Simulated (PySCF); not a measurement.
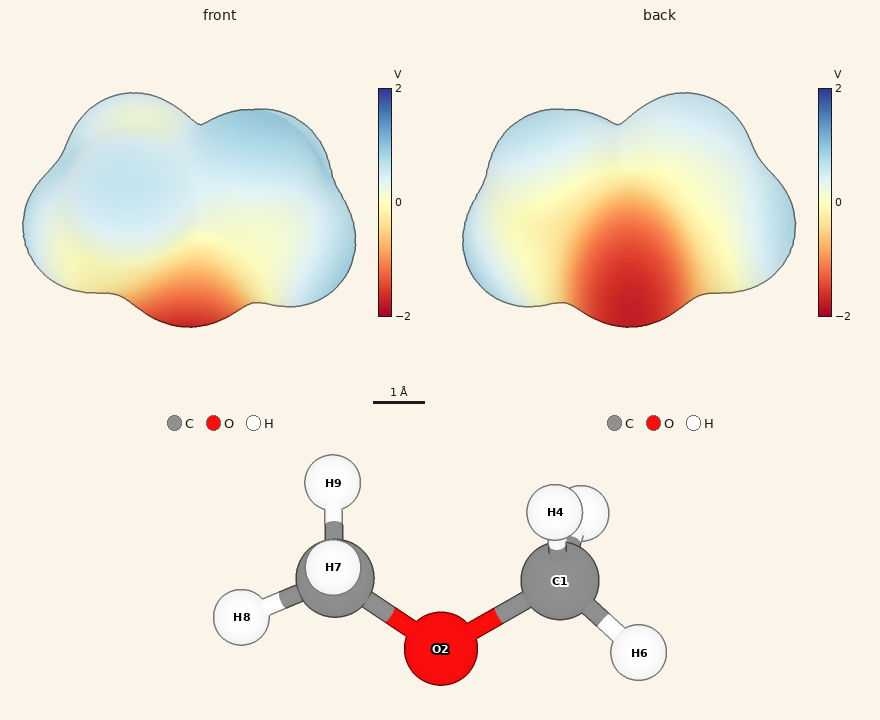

Figure. C$_{2}$H$_{6}$O (dimethyl ether). The molecular electrostatic potential painted on the density surface at 0.002 e/bohr³, seen from the front and from behind; red is negative and blue positive. The bare structure is drawn below in the same view.

Geometry: GFN2-xTB, MD frame at 250 fs, 300 K.

Level of theory: PBE0/pcSseg-1, SCF density, gas phase, non-relativistic in PySCF 2.14.0.

```yaml
atoms:
  - { symbol: C, position_ang: [1.0067, -0.3747, 0.7221] }
  - { symbol: O, position_ang: [0.2504, -0.2036, -0.5309] }
  - { symbol: C, position_ang: [-1.0985, -0.5104, -0.3563] }
  - { symbol: H, position_ang: [0.5829, -1.0752, 1.4314] }
  - { symbol: H, position_ang: [0.9101, 0.5621, 1.3320] }
  - { symbol: H, position_ang: [2.0860, -0.5715, 0.4666] }
  - { symbol: H, position_ang: [-1.2218, -1.5914, -0.1199] }
  - { symbol: H, position_ang: [-1.7599, -0.2335, -1.2270] }
  - { symbol: H, position_ang: [-1.5670, 0.1596, 0.4377] }
```

### Which sites attract a positive test charge, and which a negative one?

A positive charge is drawn to the negative regions and a negative charge to the positive ones. The most negative region (about −1.7 V, or −39 kcal/mol for a unit charge) lies over O2, the most positive (about +0.9 V, or +21 kcal/mol for a unit charge) over C1, H4 and H6. O2 is a likely acceptor of a hydrogen bond.

The PBE0/pcSseg-1 NMR shielding run behind this (9 atoms in its input) took 3.6 s (wall time) on one thread of Arm Neoverse V2, with a peak memory of 0.37 GiB. The host was shared with other jobs.
